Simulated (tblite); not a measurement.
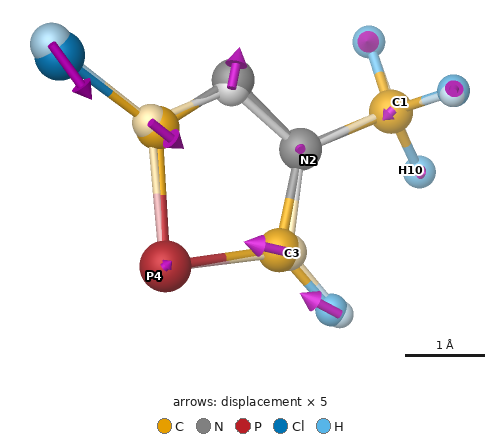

This is a relaxation of C3H4ClN2P. The starting structure is drawn faded, the final one solid; purple arrows show the displacements, 5 times their true length. The two geometries are superimposed by the best rigid fit.

The picture is a ball-and-stick view, seen at a tilt.

Computed with GFN2-xTB geometry optimisation, gas phase (tblite). 

**What happened in the run?**

Over 17 geometry steps the energy falls by 0.841 eV. The atom that moves furthest after the best rigid fit is the Cl atom (0.18 Å). By element the largest moves are Cl 0.18 Å, C 0.13 Å, H 0.13 Å, N 0.11 Å, P 0.03 Å. Near-neighbour distances that change, for instance: C–P 1.861 → 1.725 Å, C–P 1.857 → 1.769 Å, C–Cl 1.754 → 1.703 Å, C–N 1.476 → 1.438 Å. Among the angles between lasting bonds that change: N–N–C 122.3° → 109.9°, P–C–N 105.4° → 116.2°, H–C–H 115.7° → 108.7°. The run took 0.11 s on 1 thread of Arm Neoverse V1 (shared host).
